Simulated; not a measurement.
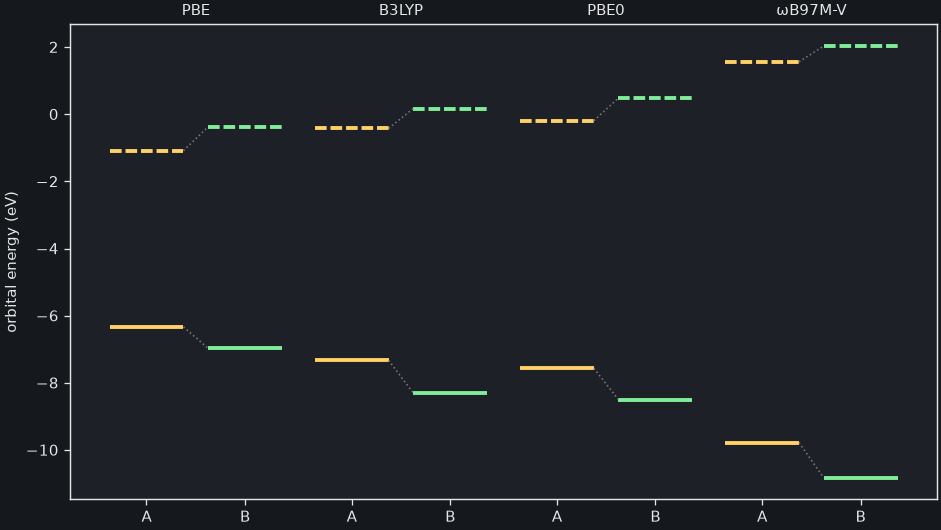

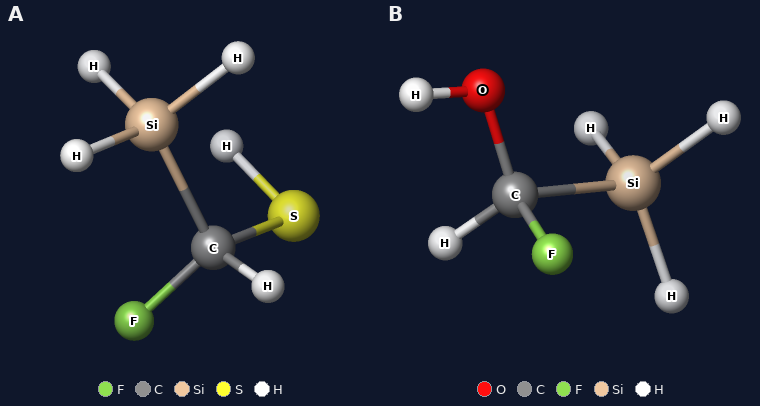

One change: A, CH₅FSSi (SMILES F[C@H]([SiH3])S), becomes B, CH₅FOSi (SMILES O[C@H](F)[SiH3]). SH on C is replaced by OH. HOMO (solid) and LUMO (dashed) computed in def2-TZVPP at PBE0-D4/def2-TZVP geometries, both minima by their frequencies, gas phase. Empty levels above zero depend strongly on the basis.

**What does the change do to HOMO and LUMO?**

PBE: the HOMO falls by 0.64 eV, the LUMO rises by 0.71 eV, and the separation goes from 5.25 to 6.59 eV. B3LYP: the HOMO falls by 0.97 eV, the LUMO rises by 0.59 eV, and the separation goes from 6.91 to 8.47 eV. PBE0: the HOMO falls by 0.93 eV, the LUMO rises by 0.67 eV, and the separation goes from 7.38 to 8.98 eV. ωB97M-V: the HOMO falls by 1.05 eV, the LUMO rises by 0.47 eV, and the separation goes from 11.34 to 12.86 eV.

**Do the functionals agree on the effect?**

They agree on the direction for both levels; the HOMO shift lies between −1.05 and −0.64 eV and the LUMO shift between 0.47 and 0.71 eV, while the separations themselves differ by up to 6.3 eV between functionals.
